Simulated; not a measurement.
Geometry relaxation of C$_{3}$H$_{9}$B (part 2 of 2)

Continued. System: C$_{3}$H$_{9}$B. Method: RKS PBE0-D4/def2-TZVP.

Geometry of the input (Å):
```
B  -1.4730  -0.8620  0.3281
C  -0.2884  -1.7674  -0.1684
C  -2.5575  -0.3864  -0.6971
C  -1.5585  -0.4260  1.8318
H  -0.6239  -2.8060  -0.0258
H  0.6290  -1.6700  0.4188
H  -0.0605  -1.6668  -1.2329
H  -2.1476  0.5298  -1.1472
H  -2.7173  -1.0844  -1.5239
H  -3.5207  -0.1182  -0.2574
H  -2.5767  -0.4494  2.2303
H  -0.8945  -0.9698  2.5084
H  -1.2549  0.6304  1.8546
```

**Trajectory as extended XYZ, continued**
```
13
Properties=species:S:1:pos:R:3:forces:R:3 step=7 energy=-3931.22156
B    -1.4821   -0.8674    0.3266    0.0008   0.0004   0.0032
C    -0.2811   -1.7432   -0.1727    0.0002  -0.0032  -0.0007
C    -2.5624   -0.3772   -0.7000   -0.0002   0.0103  -0.0053
C    -1.5728   -0.4531    1.8365   -0.0001  -0.0017   0.0039
H    -0.5615   -2.7880    0.0325    0.0011   0.0030  -0.0014
H     0.6463   -1.5748    0.3818   -0.0015   0.0002  -0.0007
H    -0.0821   -1.6810   -1.2453    0.0004  -0.0006   0.0006
H    -2.1270    0.4801   -1.2354   -0.0049  -0.0090   0.0043
H    -2.7759   -1.1190   -1.4760    0.0007   0.0025   0.0041
H    -3.5017   -0.0354   -0.2596    0.0051  -0.0026  -0.0032
H    -2.5966   -0.4093    2.2178    0.0025   0.0007  -0.0003
H    -0.9586   -1.0545    2.5112   -0.0024   0.0019  -0.0026
H    -1.1891    0.5766    1.9019   -0.0017  -0.0019  -0.0020
13
Properties=species:S:1:pos:R:3:forces:R:3 step=8 energy=-3931.22157
B    -1.4824   -0.8672    0.3269   -0.0007  -0.0006   0.0006
C    -0.2808   -1.7419   -0.1731    0.0002  -0.0003   0.0014
C    -2.5623   -0.3766   -0.6999    0.0005   0.0060  -0.0032
C    -1.5738   -0.4546    1.8372    0.0017  -0.0023   0.0009
H    -0.5589   -2.7870    0.0328    0.0002   0.0008   0.0000
H     0.6466   -1.5714    0.3808   -0.0001  -0.0007  -0.0004
H    -0.0823   -1.6798   -1.2458   -0.0004   0.0006   0.0004
H    -2.1244    0.4753   -1.2413   -0.0022  -0.0037   0.0010
H    -2.7802   -1.1220   -1.4712    0.0004   0.0004   0.0014
H    -3.4994   -0.0289   -0.2600    0.0009  -0.0010  -0.0003
H    -2.5976   -0.4089    2.2183    0.0005  -0.0003  -0.0011
H    -0.9609   -1.0576    2.5115   -0.0006   0.0012   0.0001
H    -1.1881    0.5743    1.9032   -0.0004  -0.0002  -0.0007
13
Properties=species:S:1:pos:R:3:forces:R:3 step=9 energy=-3931.22158
B    -1.4828   -0.8671    0.3271    0.0056   0.0025   0.0013
C    -0.2805   -1.7407   -0.1731   -0.0012   0.0000  -0.0016
C    -2.5622   -0.3755   -0.7000    0.0001  -0.0012   0.0006
C    -1.5744   -0.4562    1.8378   -0.0007  -0.0002  -0.0011
H    -0.5573   -2.7862    0.0325   -0.0004  -0.0013   0.0000
H     0.6468   -1.5694    0.3807   -0.0005   0.0004   0.0003
H    -0.0821   -1.6779   -1.2457    0.0003  -0.0006  -0.0006
H    -2.1218    0.4705   -1.2481    0.0004   0.0002  -0.0004
H    -2.7851   -1.1248   -1.4660   -0.0002  -0.0003  -0.0002
H    -3.4968   -0.0216   -0.2601   -0.0012   0.0004   0.0006
H    -2.5981   -0.4112    2.2187   -0.0015   0.0002   0.0009
H    -0.9611   -1.0590    2.5118    0.0003  -0.0009   0.0003
H    -1.1893    0.5729    1.9039   -0.0010   0.0009   0.0001
13
Properties=species:S:1:pos:R:3:forces:R:3 step=10 energy=-3931.22156 accepted=F
B    -1.4814   -0.8644    0.3270   -0.0079  -0.0240   0.0064
C    -0.2798   -1.7391   -0.1736    0.0010   0.0106  -0.0054
C    -2.5614   -0.3737   -0.7000    0.0043   0.0037   0.0014
C    -1.5753   -0.4583    1.8386    0.0036   0.0072  -0.0056
H    -0.5562   -2.7844    0.0326   -0.0036  -0.0024   0.0013
H     0.6477   -1.5675    0.3796    0.0022   0.0009   0.0012
H    -0.0820   -1.6762   -1.2463    0.0021  -0.0019  -0.0021
H    -2.1179    0.4630   -1.2593   -0.0019   0.0021  -0.0026
H    -2.7923   -1.1299   -1.4571    0.0010   0.0005   0.0008
H    -3.4922   -0.0101   -0.2598    0.0012   0.0005  -0.0004
H    -2.5996   -0.4166    2.2185   -0.0034   0.0006   0.0002
H    -0.9612   -1.0608    2.5120    0.0023  -0.0032   0.0006
H    -1.1930    0.5716    1.9070   -0.0009   0.0054   0.0042
13
Properties=species:S:1:pos:R:3:forces:R:3 step=11 energy=-3931.22158
B    -1.4820   -0.8662    0.3273   -0.0003  -0.0010  -0.0011
C    -0.2802   -1.7403   -0.1737   -0.0005   0.0016  -0.0002
C    -2.5614   -0.3744   -0.6998   -0.0003  -0.0009   0.0014
C    -1.5749   -0.4570    1.8382    0.0027   0.0009  -0.0009
H    -0.5572   -2.7856    0.0320   -0.0004  -0.0013   0.0005
H     0.6472   -1.5692    0.3800    0.0006   0.0000   0.0003
H    -0.0819   -1.6774   -1.2463   -0.0002   0.0000   0.0000
H    -2.1194    0.4670   -1.2534    0.0006   0.0011  -0.0008
H    -2.7886   -1.1270   -1.4614   -0.0003  -0.0003  -0.0006
H    -3.4940   -0.0155   -0.2596   -0.0003   0.0004  -0.0001
H    -2.5990   -0.4155    2.2188   -0.0011  -0.0003  -0.0002
H    -0.9600   -1.0584    2.5120    0.0003  -0.0006   0.0009
H    -1.1934    0.5734    1.9052   -0.0009   0.0005   0.0008
13
Properties=species:S:1:pos:R:3:forces:R:3 step=12 energy=-3931.22159
B    -1.4810   -0.8652    0.3274   -0.0039  -0.0041  -0.0020
C    -0.2799   -1.7397   -0.1742   -0.0004   0.0015  -0.0005
C    -2.5602   -0.3726   -0.6996   -0.0003   0.0004   0.0000
C    -1.5754   -0.4583    1.8388    0.0040   0.0031   0.0003
H    -0.5571   -2.7850    0.0320    0.0000  -0.0003   0.0008
H     0.6479   -1.5689    0.3790    0.0007   0.0000   0.0003
H    -0.0822   -1.6771   -1.2469    0.0001   0.0000   0.0002
H    -2.1153    0.4619   -1.2612   -0.0005  -0.0007   0.0005
H    -2.7939   -1.1297   -1.4550    0.0003   0.0017   0.0012
H    -3.4898   -0.0059   -0.2592    0.0016  -0.0003  -0.0013
H    -2.5999   -0.4234    2.2192    0.0001  -0.0005  -0.0008
H    -0.9571   -1.0567    2.5121   -0.0003   0.0000   0.0002
H    -1.2008    0.5746    1.9069   -0.0015  -0.0009   0.0012
13
Properties=species:S:1:pos:R:3:forces:R:3 step=13 energy=-3931.22160
B    -1.4800   -0.8644    0.3275   -0.0056  -0.0043  -0.0025
C    -0.2797   -1.7396   -0.1747   -0.0008   0.0002  -0.0011
C    -2.5588   -0.3703   -0.6994   -0.0005   0.0023  -0.0028
C    -1.5758   -0.4598    1.8394    0.0037   0.0049   0.0023
H    -0.5567   -2.7846    0.0331    0.0007   0.0006   0.0010
H     0.6487   -1.5682    0.3773    0.0007   0.0003   0.0004
H    -0.0831   -1.6782   -1.2478    0.0003   0.0001   0.0004
H    -2.1104    0.4569   -1.2691   -0.0024  -0.0038   0.0028
H    -2.7995   -1.1317   -1.4485    0.0010   0.0043   0.0036
H    -3.4850    0.0048   -0.2588    0.0041  -0.0013  -0.0026
H    -2.6007   -0.4341    2.2198    0.0024  -0.0006  -0.0016
H    -0.9526   -1.0538    2.5120   -0.0012   0.0008  -0.0007
H    -1.2109    0.5766    1.9086   -0.0022  -0.0034   0.0009
13
Properties=species:S:1:pos:R:3:forces:R:3 step=14 energy=-3931.22161
B    -1.4793   -0.8639    0.3274   -0.0049  -0.0021  -0.0022
C    -0.2798   -1.7399   -0.1752   -0.0015  -0.0019  -0.0017
C    -2.5574   -0.3680   -0.6993   -0.0011   0.0037  -0.0057
C    -1.5760   -0.4610    1.8398    0.0020   0.0065   0.0046
H    -0.5560   -2.7846    0.0356    0.0014   0.0014   0.0009
H     0.6494   -1.5671    0.3750    0.0004   0.0005   0.0004
H    -0.0849   -1.6808   -1.2486    0.0004   0.0001   0.0007
H    -2.1058    0.4536   -1.2747   -0.0042  -0.0068   0.0050
H    -2.8038   -1.1322   -1.4439    0.0016   0.0064   0.0055
H    -3.4808    0.0140   -0.2587    0.0060  -0.0023  -0.0034
H    -2.6013   -0.4450    2.2205    0.0056  -0.0005  -0.0024
H    -0.9475   -1.0502    2.5117   -0.0025   0.0021  -0.0019
H    -1.2214    0.5789    1.9099   -0.0031  -0.0070   0.0002
13
Properties=species:S:1:pos:R:3:forces:R:3 step=15 energy=-3931.22162
B    -1.4787   -0.8638    0.3272   -0.0024   0.0011  -0.0011
C    -0.2802   -1.7410   -0.1757   -0.0019  -0.0045  -0.0023
C    -2.5557   -0.3651   -0.6994   -0.0022   0.0048  -0.0082
C    -1.5762   -0.4624    1.8400   -0.0009   0.0087   0.0076
H    -0.5543   -2.7851    0.0410    0.0021   0.0026   0.0005
H     0.6503   -1.5646    0.3712   -0.0003   0.0005   0.0003
H    -0.0883   -1.6862   -1.2499    0.0003   0.0002   0.0014
H    -2.1006    0.4516   -1.2792   -0.0053  -0.0089   0.0064
H    -2.8076   -1.1311   -1.4404    0.0020   0.0074   0.0066
H    -3.4764    0.0235   -0.2588    0.0070  -0.0029  -0.0035
H    -2.6016   -0.4583    2.2213    0.0101  -0.0003  -0.0036
H    -0.9411   -1.0457    2.5111   -0.0042   0.0037  -0.0034
H    -1.2342    0.5818    1.9109   -0.0044  -0.0124  -0.0007
13
Properties=species:S:1:pos:R:3:forces:R:3 step=16 energy=-3931.22164
B    -1.4782   -0.8636    0.3267   -0.0021  -0.0003   0.0009
C    -0.2808   -1.7424   -0.1761   -0.0007  -0.0049  -0.0025
C    -2.5541   -0.3622   -0.6995   -0.0024   0.0055  -0.0083
C    -1.5764   -0.4638    1.8400   -0.0021   0.0115   0.0094
H    -0.5518   -2.7857    0.0480    0.0020   0.0041  -0.0001
H     0.6512   -1.5610    0.3667   -0.0009   0.0001  -0.0003
H    -0.0924   -1.6931   -1.2512    0.0001   0.0001   0.0025
H    -2.0962    0.4511   -1.2817   -0.0050  -0.0082   0.0056
H    -2.8101   -1.1288   -1.4385    0.0021   0.0064   0.0060
H    -3.4728    0.0311   -0.2588    0.0065  -0.0027  -0.0029
H    -2.6018   -0.4704    2.2218    0.0132  -0.0001  -0.0048
H    -0.9355   -1.0416    2.5102   -0.0053   0.0047  -0.0045
H    -1.2459    0.5840    1.9118   -0.0054  -0.0162  -0.0009
13
Properties=species:S:1:pos:R:3:forces:R:3 step=17 energy=-3931.22162 accepted=F
B    -1.4796   -0.8662    0.3267    0.0196   0.0286  -0.0046
C    -0.2818   -1.7443   -0.1766   -0.0048  -0.0135   0.0006
C    -2.5525   -0.3588   -0.6996   -0.0089  -0.0045  -0.0030
C    -1.5770   -0.4658    1.8398   -0.0080   0.0027   0.0108
H    -0.5461   -2.7872    0.0573    0.0041   0.0034  -0.0021
H     0.6519   -1.5544    0.3609   -0.0041   0.0002  -0.0010
H    -0.0980   -1.7017   -1.2528   -0.0014  -0.0001   0.0041
H    -2.0901    0.4510   -1.2828   -0.0008  -0.0063   0.0052
H    -2.8131   -1.1246   -1.4378   -0.0003   0.0041   0.0024
H    -3.4687    0.0400   -0.2591    0.0033  -0.0022  -0.0025
H    -2.6018   -0.4827    2.2231    0.0113   0.0005  -0.0024
H    -0.9298   -1.0371    2.5095   -0.0050   0.0036  -0.0035
H    -1.2580    0.5856    1.9108   -0.0049  -0.0164  -0.0038
13
Properties=species:S:1:pos:R:3:forces:R:3 step=18 energy=-3931.22166
B    -1.4779   -0.8634    0.3264   -0.0035  -0.0053   0.0015
C    -0.2812   -1.7432   -0.1764    0.0010  -0.0012  -0.0014
C    -2.5533   -0.3604   -0.6996   -0.0001   0.0041  -0.0023
C    -1.5767   -0.4648    1.8399    0.0008   0.0063   0.0036
H    -0.5494   -2.7860    0.0527    0.0003   0.0027   0.0000
H     0.6517   -1.5581    0.3638   -0.0002   0.0000  -0.0004
H    -0.0949   -1.6975   -1.2520    0.0000  -0.0002   0.0012
H    -2.0939    0.4507   -1.2831   -0.0017  -0.0020   0.0008
H    -2.8117   -1.1272   -1.4374    0.0010   0.0013   0.0021
H    -3.4706    0.0355   -0.2587    0.0020  -0.0010  -0.0007
H    -2.6017   -0.4764    2.2219    0.0041  -0.0001  -0.0025
H    -0.9332   -1.0398    2.5097   -0.0016   0.0011  -0.0021
H    -1.2516    0.5844    1.9121   -0.0023  -0.0056   0.0002
13
Properties=species:S:1:pos:R:3:forces:R:3 step=19 energy=-3931.22167
B    -1.4773   -0.8634    0.3259   -0.0009  -0.0009   0.0004
C    -0.2819   -1.7448   -0.1772    0.0011  -0.0014   0.0005
C    -2.5510   -0.3561   -0.6997    0.0000   0.0017  -0.0006
C    -1.5774   -0.4670    1.8400    0.0001   0.0035   0.0015
H    -0.5447   -2.7864    0.0632    0.0005   0.0024  -0.0004
H     0.6532   -1.5517    0.3566   -0.0016  -0.0006  -0.0013
H    -0.1012   -1.7074   -1.2540   -0.0002   0.0002   0.0018
H    -2.0872    0.4489   -1.2880   -0.0010  -0.0010  -0.0001
H    -2.8162   -1.1245   -1.4333   -0.0001   0.0002   0.0001
H    -3.4646    0.0478   -0.2585    0.0011  -0.0004  -0.0006
H    -2.6022   -0.4930    2.2220    0.0030  -0.0005  -0.0011
H    -0.9266   -1.0351    2.5087   -0.0011   0.0012  -0.0005
H    -1.2676    0.5865    1.9136   -0.0010  -0.0044   0.0004
13
Properties=species:S:1:pos:R:3:forces:R:3 step=20 energy=-3931.22168
B    -1.4766   -0.8630    0.3254    0.0018   0.0002   0.0002
C    -0.2825   -1.7461   -0.1778    0.0015  -0.0017   0.0009
C    -2.5487   -0.3518   -0.6999    0.0000   0.0019   0.0002
C    -1.5779   -0.4693    1.8402   -0.0016   0.0040   0.0011
H    -0.5407   -2.7866    0.0722    0.0006   0.0024  -0.0013
H     0.6545   -1.5464    0.3504   -0.0025  -0.0006  -0.0017
H    -0.1065   -1.7157   -1.2556   -0.0003  -0.0003   0.0019
H    -2.0805    0.4458   -1.2947   -0.0010  -0.0015   0.0003
H    -2.8218   -1.1227   -1.4281   -0.0001   0.0002   0.0005
H    -3.4582    0.0612   -0.2587    0.0009  -0.0007  -0.0009
H    -2.6023   -0.5101    2.2225    0.0037   0.0000  -0.0007
H    -0.9197   -1.0301    2.5077   -0.0014   0.0009  -0.0008
H    -1.2837    0.5885    1.9157   -0.0015  -0.0049   0.0002
```

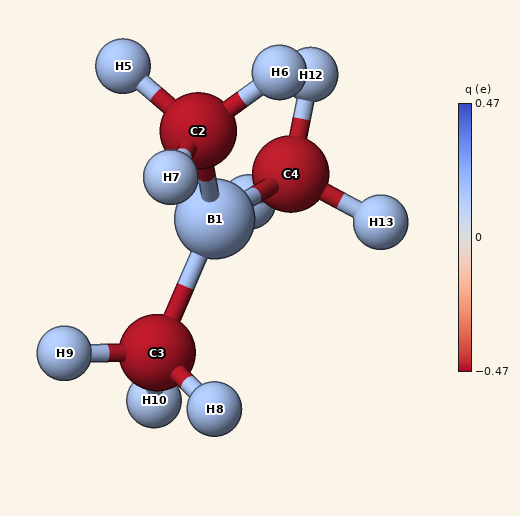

**Figure 1.** Mulliken charges, as the colour of each atom (ball-and-stick view, seen at a tilt; atoms are numbered from 1 in the order of the input). By element: B +0.15, C −0.45 and H +0.12 to +0.14 e.

**Results in brief**

| quantity | value |
| --- | --- |
| outcome | converged |
| total energy | −3931.2217 eV |
| mean-field energy | −3931.0535 eV |
| dispersion energy | −0.1683 eV |
| SCF solution under orbital rotations | stable |
| largest force (length of the vector) at the end | 0.005 eV/Å |
| dipole moment | 0.05 D |
| wall time | 33 s (CPU time 38 s) |
| peak memory | 1.1 GiB |

Hardware used: one NVIDIA H100 GPU, with 4 threads of AMD EPYC 7R13. The host and GPU were shared, and the program was a development build.
